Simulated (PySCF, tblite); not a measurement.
# AlH2Cl: changes of charge, part 2 of 4

tblite 0.8.0 and PySCF 2.14.0. Atoms count from 0. The steps go on from the part before.

## 13. Relaxing the molecule with GFN2-xTB

This step treats AlH2Cl− (doublet), labelled `[AlH2-][Cl]` (the label fixes atoms and charge, not where charge and spin sit).

Job settings and geometry (Å):

```
{"job": {"kind": "relax", "xc": "GFN2-xTB", "basis": "xTB"}, "charge": -1, "multiplicity": 2}
Al    -0.150700     0.012200    -0.206300
Cl     1.907700    -0.167800    -0.544600
H     -0.825600     1.359100    -0.661600
H     -0.905700    -1.184900     0.459100
```

Standard output:

```text
step      E/eV     max force
  0    -186.15761    1.336
  1    -186.21306    1.140
  2    -186.38751    0.384
  3    -186.40644    0.223
  4    -186.41175    0.256
  5    -186.41514    0.276
  6    -186.42086    0.255
  7    -186.42685    0.194
  8    -186.43208    0.365
  9    -186.43887    0.528
 10    -186.45218    0.675
 11    -186.47770    0.718
 12    -186.50287    0.412
 13    -186.51063    0.123
 14    -186.51226    0.052
 15    -186.51241    0.044
 16    -186.51246    0.039
 17    -186.51260    0.011
 18    -186.51261    0.012
 19    -186.51262    0.016
 20    -186.51265    0.022
 21    -186.51274    0.034
 22    -186.51296    0.055
 23    -186.51360    0.107
 24    -186.51377    0.213
 25    -186.51514    0.138
 26    -186.51634    0.138
 27    -186.52012    0.222
 28    -186.52557    0.212
 29    -186.53167    0.208
 30    -186.51937    0.495
 31    -186.53790    0.224
 32    -186.54336    0.202
 33    -186.58211    0.468
 34    -186.60533    0.227
 35    -186.64578    0.337
 36    -186.64472    0.797
 37    -186.67934    0.367
 38    -186.69818    0.262
 39    -186.72145    0.090
 40    -186.72312    0.086
 41    -186.72380    0.024
 42    -186.72386    0.004
```

Along the way: (not every step is listed) (the energy doesn't fall at every step)

```csv
step,energy from step 0 (eV),largest force (eV/Å)
0,0.0000,1.3358
1,-0.0555,1.1397
2,-0.2299,0.3835
3,-0.2488,0.2230
4,-0.2541,0.2562
5,-0.2575,0.2764
6,-0.2632,0.2551
7,-0.2692,0.1941
8,-0.2745,0.3653
10,-0.2946,0.6751
12,-0.3453,0.4120
14,-0.3546,0.0525
16,-0.3548,0.0390
18,-0.3550,0.0120
20,-0.3550,0.0216
22,-0.3553,0.0553
24,-0.3562,0.2129
26,-0.3587,0.1380
28,-0.3680,0.2121
30,-0.3618,0.4951
32,-0.3858,0.2022
34,-0.4477,0.2273
36,-0.4871,0.7969
37,-0.5217,0.3666
38,-0.5406,0.2620
39,-0.5638,0.0896
40,-0.5655,0.0860
41,-0.5662,0.0245
42,-0.5662,0.0042
```

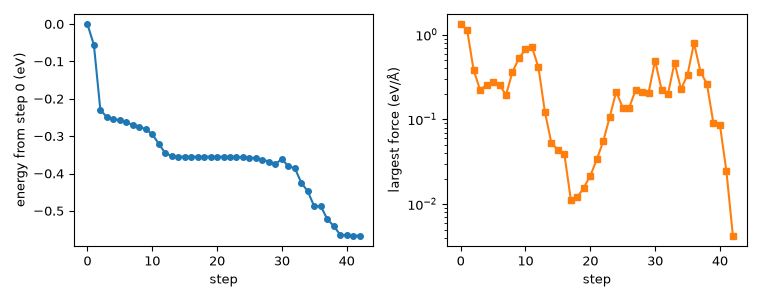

Energy and force, step by step.

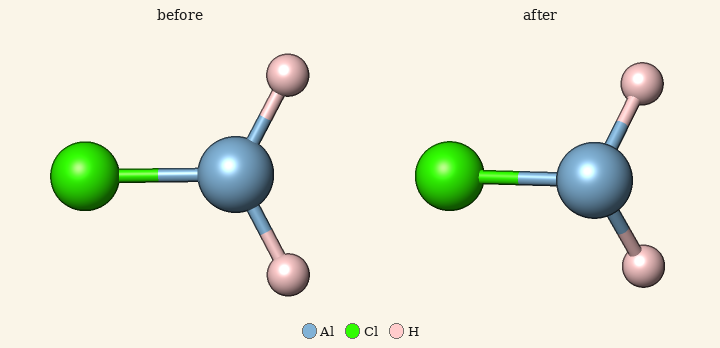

Before and after, at one scale.

Distances of close pairs at the start and the end, largest changes first:

```csv
bond,before (Å),after (Å),change (Å)
Al0–H3,1.564,1.663,+0.100
Al0–H2,1.574,1.664,+0.090
Al0–Cl1,2.094,2.170,+0.076
```

The end geometry stands in the next job.

## 14. Harmonic vibrations with GFN2-xTB

Job settings and geometry (Å):

```
{"job": {"kind": "ir", "xc": "GFN2-xTB", "basis": "xTB"}, "charge": -1, "multiplicity": 2}
Al    -0.082338     0.261339     0.350033
Cl     1.808658    -0.206727    -0.605161
H     -0.818783     1.147785    -0.850093
H     -0.881889    -1.183863     0.151906
```

Standard output:

```text
mode    cm-1     km/mol
  1     351.6     10.21
  2     405.2      0.11
  3     537.0    450.42
  4     738.2    293.20
  5    1159.4    792.73
  6    1219.4    413.63
ZPE 26.383  H(298)-E 38.912  G(298)-E -41.846 kJ/mol  S 270.87 J/(mol K)
```

Which atoms move in the most intense modes:

```csv
cm⁻¹,km/mol,atoms
352,10.2,"Al0 46 %, Cl1 44 %"
405,0.1,"H2 48 %, H3 47 %"
537,450.4,"H3 45 %, H2 43 %, Al0 11 %"
738,293.2,"H2 46 %, H3 46 %"
1159,792.7,"H2 49 %, H3 46 %"
1219,413.6,"H3 50 %, H2 47 %"
```

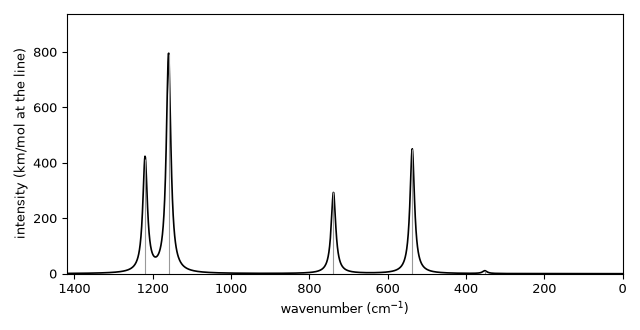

The infrared spectrum from these modes, unscaled. Lines are broadened to a width of 14 cm⁻¹ (Lorentzian).

## 15. Geometry optimisation at PBE0-D3(BJ)/ma-def2-SVP

This step treats AlH2Cl− (doublet), labelled `[AlH2-][Cl]` (the label fixes atoms and charge, not where charge and spin sit).

Job settings and geometry (Å):

```
{"job": {"xc": "PBE0", "basis": "ma-def2-SVP", "d3": "d3bj", "grid": 1, "kind": "geom"}, "charge": -1, "multiplicity": 2}
Al    -0.082338     0.261339     0.350033
Cl     1.808658    -0.206727    -0.605161
H     -0.818783     1.147785    -0.850093
H     -0.881889    -1.183863     0.151906
```

Standard output:

```text
step   0  E = -703.41277093  max force = 0.024834
step   1  E = -703.42058105  max force = 0.007641
step   2  E = -703.42128692  max force = 0.003064
step   3  E = -703.42133663  max force = 0.001039
step   4  E = -703.42135100  max force = 0.000257
optimisation converged
```

Wall time 3.7 s (1 thread of Arm Neoverse V2, shared host).

Relaxation path:

```csv
step,energy from step 0 (eV),largest force component (eV/Å)
0,0.0000,1.2770
1,-0.2125,0.3929
2,-0.2317,0.1576
3,-0.2331,0.0534
4,-0.2335,0.0132
```

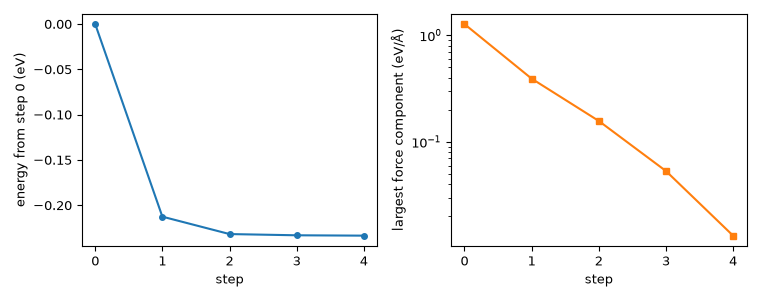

Energy and largest force along the relaxation.

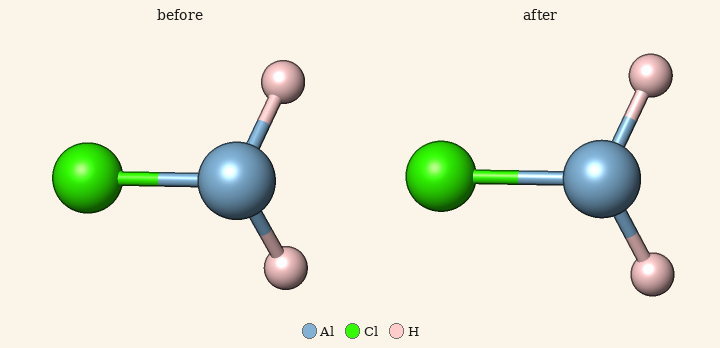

Before and after, at one scale.

Distances of close pairs at the start and the end, largest changes first:

```csv
bond,before (Å),after (Å),change (Å)
Al0–Cl1,2.170,2.269,+0.099
Al0–H3,1.663,1.630,-0.033
Al0–H2,1.664,1.631,-0.033
```

The final coordinates are the input of the step that follows.

```csv
at the end point,value
point group (found at 0.08 Å tolerance),Cs
"rotational constants (GHz, main isotopes)","106.4, 5.899, 5.720"
⟨S²⟩,0.751
```

## 16. Harmonic vibrations (AlH2Cl− (doublet), [AlH2-][Cl]): PBE0-D3(BJ)/ma-def2-SVP

Job settings and geometry (Å):

```
{"job": {"xc": "PBE0", "basis": "ma-def2-SVP", "d3": "d3bj", "grid": 2, "kind": "hessian"}, "charge": -1, "multiplicity": 2}
Al    -0.134118     0.198826     0.196193
Cl     1.940740    -0.229305    -0.616450
H     -0.848905     1.269960    -0.804414
H     -0.931831    -1.220956     0.271471
```

Standard output:

```text
coarse grid: 4488 points
cycle   1  E = -703.3110306087  dE = -2.360e-01  |g| = 1.898e-01  |ddm| = 1.283e+00
cycle   2  E = -703.3230048441  dE = -1.197e-02  |g| = 1.813e-01  |ddm| = 6.687e-01
cycle   3  E = -703.3418938464  dE = -1.889e-02  |g| = 1.467e-02  |ddm| = 2.348e-01
cycle   4  E = -703.3421042987  dE = -2.105e-04  |g| = 4.967e-03  |ddm| = 4.174e-02
cycle   5  E = -703.3421290761  dE = -2.478e-05  |g| = 1.573e-03  |ddm| = 1.688e-02
cycle   6  E = -703.3421317432  dE = -2.667e-06  |g| = 3.442e-04  |ddm| = 5.242e-03
final grid: 34384 points
cycle   7  E = -703.4213725492  dE = -3.706e-06  |g| = 9.632e-04  |ddm| = 5.912e-03
cycle   8  E = -703.4213726746  dE = -1.255e-07  |g| = 9.360e-04  |ddm| = 2.692e-03
cycle   9  E = -703.4213731787  dE = -5.040e-07  |g| = 5.423e-05  |ddm| = 1.221e-03
cycle  10  E = -703.4213731842  dE = -5.487e-09  |g| = 3.226e-05  |ddm| = 3.253e-04
cycle  11  E = -703.4213731857  dE = -1.531e-09  |g| = 7.614e-06  |ddm| = 1.440e-04
cycle  12  E = -703.4213731858  dE = -1.173e-10  |g| = 2.108e-06  |ddm| = 5.693e-05
cycle  13  E = -703.4213731858  dE = -4.547e-12  |g| = 4.753e-07  |ddm| = 1.628e-05
converged SCF energy = -703.4213731858

mode    cm-1
  1     375.0
  2     499.5
  3     598.2
  4     730.9
  5    1729.4
  6    1731.4
ZPE 33.881  H(298)-E 45.961  G(298)-E -34.208 kJ/mol  S 268.89 J/(mol K)
```

It took 13 s on 1 thread of Arm Neoverse V2, shared host; peak memory 0.66 GiB.

Zero-point energy 33.88 kJ/mol (xTB gave 26.38).

## 17. Single point (AlH2Cl): wB97X-D3(BJ)/ma-def2-TZVP

Geometry: PBE0-D3(BJ)/ma-def2-SVP, that of another charge or spin state.

Job settings and geometry (Å):

```
{"job": {"kind": "sp", "xc": "wB97X", "basis": "ma-def2-TZVP", "d3": "d3bj", "grid": 2}, "charge": 0, "multiplicity": 1}
Al    -0.134118     0.198826     0.196193
Cl     1.940740    -0.229305    -0.616450
H     -0.848905     1.269960    -0.804414
H     -0.931831    -1.220956     0.271471
```

Standard output:

```text
coarse grid: 4488 points
cycle   1  E = -703.8638192166  dE = -2.457e-01  |g| = 3.239e-01  |ddm| = 1.385e+00
cycle   2  E = -703.8911078378  dE = -2.729e-02  |g| = 2.454e-01  |ddm| = 5.511e-01
cycle   3  E = -703.9040031001  dE = -1.290e-02  |g| = 2.391e-02  |ddm| = 2.019e-01
cycle   4  E = -703.9042468033  dE = -2.437e-04  |g| = 7.034e-03  |ddm| = 3.692e-02
cycle   5  E = -703.9042869006  dE = -4.010e-05  |g| = 1.809e-03  |ddm| = 1.729e-02
cycle   6  E = -703.9042890789  dE = -2.178e-06  |g| = 5.249e-04  |ddm| = 3.544e-03
final grid: 34384 points
cycle   7  E = -703.9019304811  dE = -1.135e-05  |g| = 4.708e-03  |ddm| = 9.780e-03
cycle   8  E = -703.9019314642  dE = -9.832e-07  |g| = 2.360e-03  |ddm| = 3.105e-03
cycle   9  E = -703.9019320246  dE = -5.604e-07  |g| = 2.011e-04  |ddm| = 1.520e-03
cycle  10  E = -703.9019320341  dE = -9.522e-09  |g| = 3.975e-05  |ddm| = 1.727e-04
converged SCF energy = -703.9019320341
```

Run time: 0.8 s. Hardware: 1 thread of Arm Neoverse V2, shared host.

## 18. Single point (AlH₂Cl− (doublet), [AlH2-][Cl]): wB97X-D3(BJ)/ma-def2-TZVP

Geometry: PBE0-D3(BJ)/ma-def2-SVP.

Job settings and geometry (Å):

```
{"job": {"kind": "sp", "xc": "wB97X", "basis": "ma-def2-TZVP", "d3": "d3bj", "grid": 2}, "charge": -1, "multiplicity": 2}
Al    -0.134118     0.198826     0.196193
Cl     1.940740    -0.229305    -0.616450
H     -0.848905     1.269960    -0.804414
H     -0.931831    -1.220956     0.271471
```

Standard output:

```text
final grid: 34384 points
cycle   1  E = -703.9561392968  dE = -1.757e-02  |g| = 6.537e-02  |ddm| = 2.982e-01
cycle   2  E = -703.9579497039  dE = -1.810e-03  |g| = 3.959e-02  |ddm| = 1.076e-01
cycle   3  E = -703.9585842976  dE = -6.346e-04  |g| = 4.522e-03  |ddm| = 2.522e-02
cycle   4  E = -703.9586431097  dE = -5.881e-05  |g| = 2.219e-03  |ddm| = 1.728e-02
cycle   5  E = -703.9586592045  dE = -1.609e-05  |g| = 8.789e-04  |ddm| = 1.111e-02
cycle   6  E = -703.9586626464  dE = -3.442e-06  |g| = 2.903e-04  |ddm| = 6.930e-03
cycle   7  E = -703.9586631868  dE = -5.404e-07  |g| = 9.043e-05  |ddm| = 3.965e-03
cycle   8  E = -703.9586632384  dE = -5.166e-08  |g| = 3.931e-05  |ddm| = 1.234e-03
cycle   9  E = -703.9586632467  dE = -8.282e-09  |g| = 1.410e-05  |ddm| = 4.711e-04
converged SCF energy = -703.9586632467
```

Wall time 1.6 s (1 thread of Arm Neoverse V2, shared host).

## 19. Changes of charge: wB97X-D3(BJ)/ma-def2-TZVP

This step combines the energies above: geometries from PBE0-D3(BJ)/ma-def2-SVP, zero-point and thermal terms from PBE0-D3(BJ)/ma-def2-SVP.

Job settings and geometry (Å):

```
{"job": {"kind": "rx", "dirs": [1, -1], "geom": {"xc": "PBE0", "basis": "ma-def2-SVP", "d3": "d3bj", "grid": 1}, "hess": 1, "level": {"xc": "wB97X", "basis": "ma-def2-TZVP", "d3": "d3bj"}}, "charge": 0, "multiplicity": 1}
Al    -0.166984     0.018299    -0.201000
Cl     1.918402    -0.176466    -0.521535
H     -0.843030     1.366667    -0.664816
H     -0.903208    -1.199511     0.479745
```

Output (the driver's rows laid out field by field):

```text
ionisation and electron attachment, wB97X-D3(BJ)/ma-def2-TZVP // PBE0-D3(BJ)/ma-def2-SVP

row 1
  change                  oxidation
  charge                  1
  multiplicity            2
  vertical_ev             11.3599
  vertical_s2             0.768
  formula                 AlClH2
  smiles                  [AlH2][Cl+]
  kept                    yes
  pieces                  1
  point_group             C2v
  adiabatic_electronic_ev 10.9699
  adiabatic_ev            10.8471
  free_energy_ev          10.817
  s2                      0.765
  bonds_moved             0 1 2.119 2.023; 0 3 1.577 1.673; 0 2 1.578 1.673
  spin_on                 3 H 0.448; 2 H 0.446
  charge_moved            3 H 0.269; 2 H 0.268; 0 Al 0.249; 1 Cl 0.215
  vertical_back_ev        9.8052
  relaxation_parent_ev    1.1647
  relaxation_ion_ev       0.39
  reorganisation_ev       1.5547

row 2
  change                  reduction
  charge                  -1
  multiplicity            2
  vertical_ev             0.0552
  vertical_s2             0.753
  formula                 AlClH2
  smiles                  [AlH2-][Cl]
  kept                    yes
  pieces                  1
  point_group             Cs
  adiabatic_electronic_ev 0.5775
  adiabatic_ev            0.6215
  free_energy_ev          0.6651
  s2                      0.751
  bonds_moved             0 1 2.119 2.269; 0 3 1.577 1.63; 0 2 1.578 1.631
  spin_on                 0 Al 0.897
  charge_moved            0 Al -0.755; 1 Cl -0.158
  vertical_back_ev        1.5437
  relaxation_parent_ev    0.9662
  relaxation_ion_ev       0.5223
  reorganisation_ev       1.4885
```

It took 52 s on 1 thread of Arm Neoverse V2, shared host.

Energy taken up on oxidation, or given off on reduction (eV; adiabatic with zero-point energy):

```csv
change,product,vertical,adiabatic,free energy,reorganisation,⟨S²⟩
oxidation (multiplicity 2),[AlH2][Cl+],11.36,10.85,10.82,1.55,0.77
reduction (multiplicity 2),[AlH2-][Cl],0.06,0.62,0.67,1.49,0.75
```

On oxidation to multiplicity 2 charge changes most on H3 (+0.27 e), H2 (+0.27 e), Al0 (+0.25 e); the spin sits on H3 (0.45), H2 (0.45); the bond Al0–Cl1 goes from 2.119 to 2.023 Å.

On reduction to multiplicity 2 charge changes most on Al0 (-0.76 e), Cl1 (-0.16 e); the spin sits on Al0 (0.90); the bond Al0–Cl1 goes from 2.119 to 2.269 Å.

## 20. Single point (AlH2Cl): wavefunction

Geometry: PBE0-D3(BJ)/ma-def2-SVP.

Job settings and geometry (Å):

```
{"job": {"kind": "sp", "xc": "CCSD(T)", "basis": "ma-def2-TZVP", "grid": 2}, "charge": 0, "multiplicity": 1}
Al    -0.166984     0.018299    -0.201000
Cl     1.918402    -0.176466    -0.521535
H     -0.843030     1.366667    -0.664816
H     -0.903208    -1.199511     0.479745
```

Method: wavefunction single point, frozen core, gas phase.

Standard output:

```text
final grid: 34384 points
cycle   1  E = -702.6305480686  dE = -1.982e-01  |g| = 2.685e-01  |ddm| = 1.390e+00
cycle   2  E = -702.6587367911  dE = -2.819e-02  |g| = 1.125e-01  |ddm| = 3.964e-01
cycle   3  E = -702.6619380986  dE = -3.201e-03  |g| = 2.464e-02  |ddm| = 1.134e-01
cycle   4  E = -702.6622424850  dE = -3.044e-04  |g| = 4.883e-03  |ddm| = 4.195e-02
cycle   5  E = -702.6622553414  dE = -1.286e-05  |g| = 8.303e-04  |ddm| = 8.979e-03
cycle   6  E = -702.6622558600  dE = -5.186e-07  |g| = 2.728e-04  |ddm| = 1.610e-03
cycle   7  E = -702.6622559243  dE = -6.433e-08  |g| = 6.587e-05  |ddm| = 6.315e-04
cycle   8  E = -702.6622559274  dE = -3.091e-09  |g| = 1.438e-05  |ddm| = 1.457e-04
converged SCF energy = -702.6622559274
E(HF, exact integrals) = -702.6622812917
E(MP2) = -702.9241331648
E(CCSD) = -702.9573758919
E(CCSD(T)) = -702.9677377796
T1 diagnostic = 0.0087
```

Run time: 8.6 s. Hardware: 1 thread of Arm Neoverse V2, shared host; peak memory 0.57 GiB.

## 21. Single point (AlH₂Cl+ (doublet)): wavefunction

Geometry: PBE0-D3(BJ)/ma-def2-SVP, that of another charge or spin state.

Job settings and geometry (Å):

```
{"job": {"kind": "sp", "xc": "CCSD(T)", "basis": "ma-def2-TZVP", "grid": 2}, "charge": 1, "multiplicity": 2}
Al    -0.166984     0.018299    -0.201000
Cl     1.918402    -0.176466    -0.521535
H     -0.843030     1.366667    -0.664816
H     -0.903208    -1.199511     0.479745
```

Level: wavefunction single point, frozen core, gas phase.

Standard output:

```text
final grid: 34384 points
cycle   1  E = -702.2530229030  dE = -2.369e-02  |g| = 6.417e-02  |ddm| = 2.336e-01
cycle   2  E = -702.2574826623  dE = -4.460e-03  |g| = 3.500e-02  |ddm| = 8.598e-02
cycle   3  E = -702.2588814540  dE = -1.399e-03  |g| = 1.941e-02  |ddm| = 4.072e-02
cycle   4  E = -702.2601474632  dE = -1.266e-03  |g| = 9.469e-03  |ddm| = 6.376e-02
cycle   5  E = -702.2604194406  dE = -2.720e-04  |g| = 8.601e-03  |ddm| = 1.687e-02
cycle   6  E = -702.2606073047  dE = -1.879e-04  |g| = 9.136e-03  |ddm| = 9.776e-03
cycle   7  E = -702.2594348446  dE =  1.172e-03  |g| = 4.893e-03  |ddm| = 8.151e-02
cycle   8  E = -702.2591351919  dE =  2.997e-04  |g| = 1.858e-03  |ddm| = 6.228e-02
cycle   9  E = -702.2591297655  dE =  5.426e-06  |g| = 5.562e-04  |ddm| = 1.558e-02
cycle  10  E = -702.2591304872  dE = -7.217e-07  |g| = 2.106e-04  |ddm| = 2.899e-03
cycle  11  E = -702.2591304239  dE =  6.324e-08  |g| = 1.361e-04  |ddm| = 1.031e-03
cycle  12  E = -702.2591303701  dE =  5.386e-08  |g| = 4.973e-05  |ddm| = 1.253e-03
cycle  13  E = -702.2591303773  dE = -7.215e-09  |g| = 2.749e-05  |ddm| = 1.889e-04
converged SCF energy = -702.2591303773
E(HF, exact integrals) = -702.2591645177
E(MP2) = -702.5072562018
E(CCSD) = -702.5421180675
E(CCSD(T)) = -702.5552963002
T1 diagnostic = 0.0472
```

Run time: 43 s. Hardware: 1 thread of Arm Neoverse V2, shared host; peak memory 2.5 GiB.

## 22. Single point (AlH2Cl): wavefunction

Geometry: PBE0-D3(BJ)/ma-def2-SVP, that of another charge or spin state.

Job settings and geometry (Å):

```
{"job": {"kind": "sp", "xc": "CCSD(T)", "basis": "ma-def2-TZVP", "grid": 2}, "charge": 0, "multiplicity": 1}
Al     0.147806    -0.009666    -0.261493
Cl     2.138027    -0.227041    -0.551191
H     -1.092000     1.087734    -0.500976
H     -1.170135    -0.834309     0.357065
```

Level: wavefunction single point, frozen core, gas phase.

Standard output:

```text
final grid: 34384 points
cycle   1  E = -702.5871975249  dE = -1.165e-01  |g| = 2.592e-01  |ddm| = 1.495e+00
cycle   2  E = -702.6126569603  dE = -2.546e-02  |g| = 1.013e-01  |ddm| = 3.850e-01
cycle   3  E = -702.6154324872  dE = -2.776e-03  |g| = 2.385e-02  |ddm| = 1.064e-01
cycle   4  E = -702.6157552942  dE = -3.228e-04  |g| = 4.949e-03  |ddm| = 4.447e-02
cycle   5  E = -702.6157726199  dE = -1.733e-05  |g| = 1.043e-03  |ddm| = 1.092e-02
cycle   6  E = -702.6157734076  dE = -7.877e-07  |g| = 2.927e-04  |ddm| = 2.369e-03
cycle   7  E = -702.6157734771  dE = -6.948e-08  |g| = 6.174e-05  |ddm| = 7.227e-04
cycle   8  E = -702.6157734805  dE = -3.433e-09  |g| = 1.740e-05  |ddm| = 1.325e-04
converged SCF energy = -702.6157734805
E(HF, exact integrals) = -702.6157857757
E(MP2) = -702.8800987871
E(CCSD) = -702.9147279102
E(CCSD(T)) = -702.9254125301
T1 diagnostic = 0.0101
```

Run time: 8.6 s. Hardware: 1 thread of Arm Neoverse V2, shared host; peak memory 0.61 GiB.

## 23. Single point (AlH₂Cl+ (doublet), [AlH2][Cl+]): wavefunction

Geometry: PBE0-D3(BJ)/ma-def2-SVP.

Job settings and geometry (Å):

```
{"job": {"kind": "sp", "xc": "CCSD(T)", "basis": "ma-def2-TZVP", "grid": 2}, "charge": 1, "multiplicity": 2}
Al     0.147806    -0.009666    -0.261493
Cl     2.138027    -0.227041    -0.551191
H     -1.092000     1.087734    -0.500976
H     -1.170135    -0.834309     0.357065
```

Method: wavefunction single point, frozen core, gas phase.

Standard output:

```text
final grid: 34384 points
cycle   1  E = -702.2816481627  dE = -3.356e-02  |g| = 6.318e-02  |ddm| = 2.727e-01
cycle   2  E = -702.2863782689  dE = -4.730e-03  |g| = 3.203e-02  |ddm| = 9.726e-02
cycle   3  E = -702.2876431454  dE = -1.265e-03  |g| = 1.702e-02  |ddm| = 4.578e-02
cycle   4  E = -702.2882764974  dE = -6.334e-04  |g| = 4.686e-03  |ddm| = 4.932e-02
cycle   5  E = -702.2883309630  dE = -5.447e-05  |g| = 1.997e-03  |ddm| = 1.478e-02
cycle   6  E = -702.2883421645  dE = -1.120e-05  |g| = 5.983e-04  |ddm| = 8.492e-03
cycle   7  E = -702.2883431112  dE = -9.467e-07  |g| = 1.666e-04  |ddm| = 2.415e-03
cycle   8  E = -702.2883431670  dE = -5.579e-08  |g| = 6.570e-05  |ddm| = 4.349e-04
cycle   9  E = -702.2883431763  dE = -9.223e-09  |g| = 2.175e-05  |ddm| = 1.980e-04
converged SCF energy = -702.2883431763
E(HF, exact integrals) = -702.2883796921
E(MP2) = -702.5281660517
E(CCSD) = -702.5596964433
E(CCSD(T)) = -702.5706738736
T1 diagnostic = 0.0266
```

It took 42 s on 1 thread of Arm Neoverse V2, shared host; peak memory 2.5 GiB.

## 24. Single point (AlH2Cl− (doublet)): wavefunction

Geometry: PBE0-D3(BJ)/ma-def2-SVP, that of another charge or spin state.

Job settings and geometry (Å):

```
{"job": {"kind": "sp", "xc": "CCSD(T)", "basis": "ma-def2-TZVP", "grid": 2}, "charge": -1, "multiplicity": 2}
Al    -0.166984     0.018299    -0.201000
Cl     1.918402    -0.176466    -0.521535
H     -0.843030     1.366667    -0.664816
H     -0.903208    -1.199511     0.479745
```

Method: wavefunction single point, frozen core, gas phase.

Standard output:

```text
final grid: 34384 points
cycle   1  E = -702.6464005175  dE = -3.865e-03  |g| = 2.313e-02  |ddm| = 1.165e-01
cycle   2  E = -702.6472166451  dE = -8.161e-04  |g| = 1.315e-02  |ddm| = 8.431e-02
cycle   3  E = -702.6475371075  dE = -3.205e-04  |g| = 7.841e-03  |ddm| = 4.226e-02
cycle   4  E = -702.6481424201  dE = -6.053e-04  |g| = 3.763e-03  |ddm| = 1.346e-01
cycle   5  E = -702.6483165687  dE = -1.741e-04  |g| = 1.356e-03  |ddm| = 9.015e-02
cycle   6  E = -702.6483342477  dE = -1.768e-05  |g| = 4.067e-04  |ddm| = 3.279e-02
cycle   7  E = -702.6483348985  dE = -6.508e-07  |g| = 1.215e-04  |ddm| = 4.450e-03
cycle   8  E = -702.6483349371  dE = -3.857e-08  |g| = 3.314e-05  |ddm| = 6.076e-04
cycle   9  E = -702.6483349398  dE = -2.716e-09  |g| = 8.812e-06  |ddm| = 1.480e-04
converged SCF energy = -702.6483349398
E(HF, exact integrals) = -702.6483594013
E(MP2) = -702.9222921839
E(CCSD) = -702.9572768086
E(CCSD(T)) = -702.9687413712
T1 diagnostic = 0.0323
```

It took 53 s on 1 thread of Arm Neoverse V2, shared host; peak memory 2.4 GiB.

(Part 2 of 4 ends here.)
